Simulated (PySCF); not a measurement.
```xyz
12
charge 0, multiplicity 1
C     1.4293   -0.5266    1.1949
O     0.3995   -1.0208    0.4194
S    -0.7636    0.0120   -0.0763
C    -2.1821   -0.6125    0.7971
O    -0.4081    1.3017    0.3894
O    -0.9452   -0.2701   -1.4582
H     1.3371   -0.5979    2.2997
H     2.3881   -1.0640    1.0048
H     1.5746    0.5740    0.9566
H    -1.7013   -0.9498    1.6956
H    -2.6320   -1.3291    0.1342
H    -2.8538    0.2817    0.9228
```

Geometry: a frame of a GFN2-xTB molecular-dynamics simulation, not a minimum.

Work out the structure from the coordinates.

Formula C2H6O3S. As SMILES it reads `COS(C)(=O)=O`. It has no ring. Coordination: 2 C tetrahedral; 1 O bent; 1 S tetrahedral.

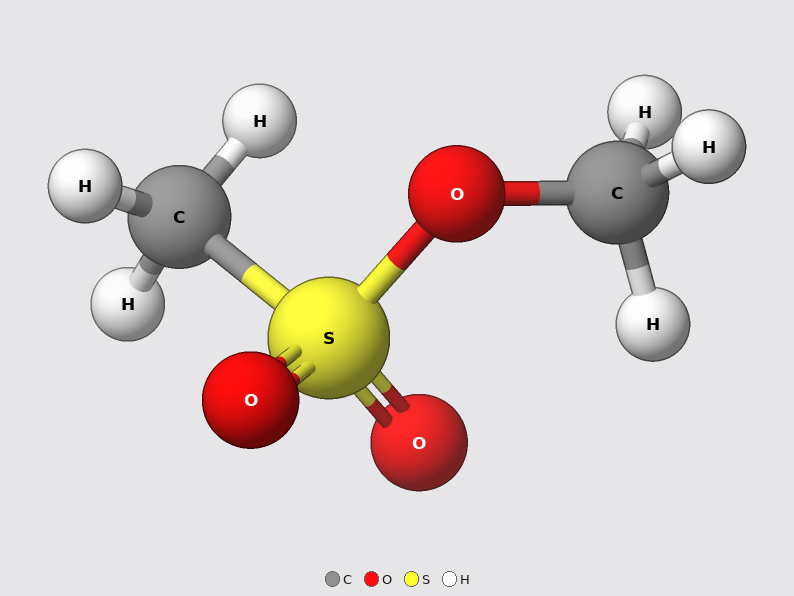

The TDDFT PBE0/def2-SVPD run behind this (12 atoms in its input) needed 32 s of wall time on one thread of Arm Neoverse N1, with a peak memory of 0.75 GiB. The host was shared, so the time is rough.
